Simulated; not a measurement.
# SnGe: crystal structure

SnGe, cubic, space group Fm3̄m (No. 225); a = 5.704 Å. Cell and atoms were relaxed with PBEsol.

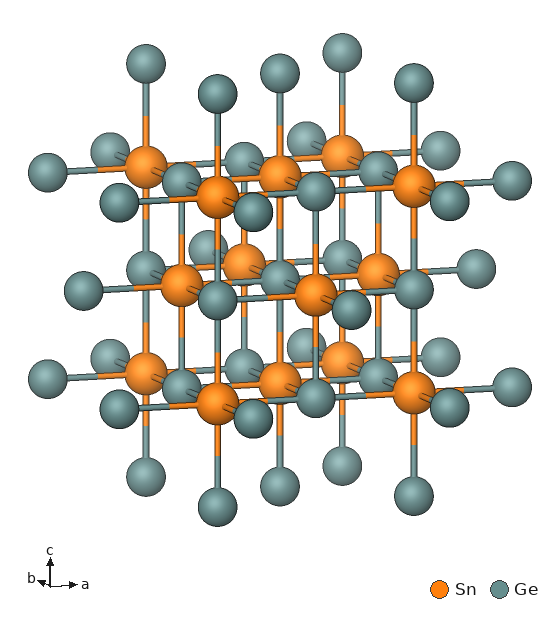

Atoms beyond the cell are drawn where they complete the neighbours of those inside.

Each Sn has six Ge neighbours, 2.85 Å away, at the corners of a regular octahedron. The SnGe₆ octahedra share edges and corners with one another. Each Ge is bound to six Sn. The bonds link all atoms into one three-dimensional net.

The conventional cell holds 4 formula units in 185.6 Å³, which makes a density of 6.85 g/cm³. The structure was constructed for the calculation and doesn't come from an experiment.

Measured cost: 8.7 s on 4 threads of Arm Neoverse N1, shared host (cell relaxation, PBEsol, SnGe, 2 atoms, k-mesh 12×12×12, cutoff 420 eV).
